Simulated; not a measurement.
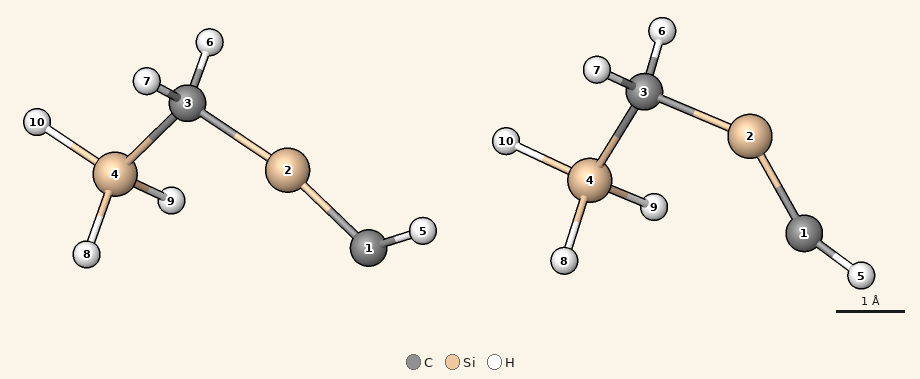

Two geometries of C₂H₆Si₂, drawn at one scale. One is the start of a relaxation, the other its converged end. A ball-and-stick model, seen from a free direction.

These are results of an electronic-structure code, RKS PBE/def2-SVP, not measurements. (no spin polarisation; force threshold 0.02 eV/Å; at most 40 steps)

Which of the two is the end point?

Answer. The right one is the relaxed one. The run prepares the start of a later molecular dynamics calculation, from a guessed geometry. The energy falls by 0.539 eV in 8 geometry steps. The largest force component goes from 1.7 to 0.006 eV/Å. The largest move after the best rigid fit is that of H5, 0.92 Å. Largest moves by element: H 0.92 Å, Si 0.58 Å, C 0.46 Å. Some distances before and after: Si4–H10 1.465 → 1.509 Å, C1–Si2 1.700 → 1.657 Å, Si4–H8 1.464 → 1.501 Å, C3–H6 1.096 → 1.111 Å. Bond angles that change, for instance: C1–Si2–C3 167.8° → 132.5°, Si2–C1–H5 119.0° → 148.3°.

Cost: the PBE/def2-SVP relaxation behind this (10 atoms in its input) took 24 s on 2 threads of Arm Neoverse N1, with a peak memory of 0.12 GiB. The host was shared with other jobs. The program was a development build.
